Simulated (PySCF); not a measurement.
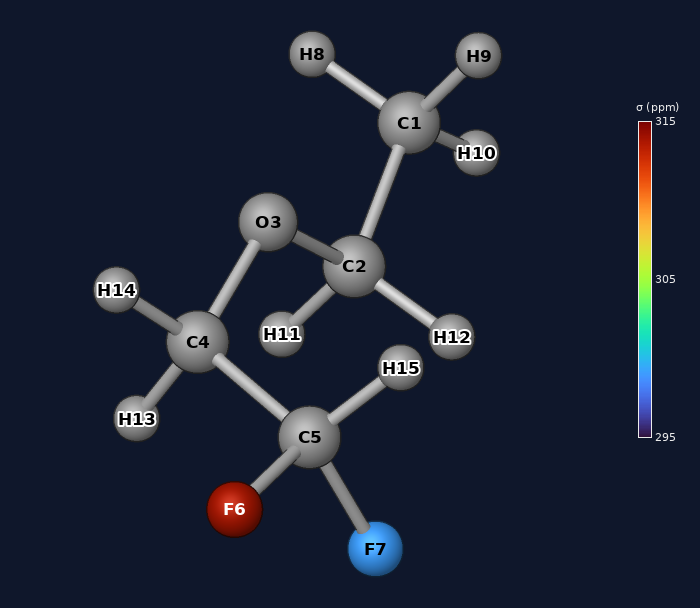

Atoms are coloured by their isotropic NMR shieldings (F only, the others grey). Geometry: an end point of a reaction path computed with GFN2-xTB. Properties computed with GIAO PBE0/pcSseg-1 NMR shielding, non-relativistic, gas phase (PySCF 2.14.0).

Give the isotropic NMR shieldings of the F atoms atom by atom.

| atom | σ (ppm) |
| --- | --- |
| F6 | 313.7 |
| F7 | 299.1 |

Timing: the PBE0/pcSseg-1 NMR shielding run behind this (15 atoms in its input) needed 11 s of wall time on one thread of AMD EPYC 9R45, with a peak memory of 0.73 GiB. The host was shared with other jobs, which can slow a run.
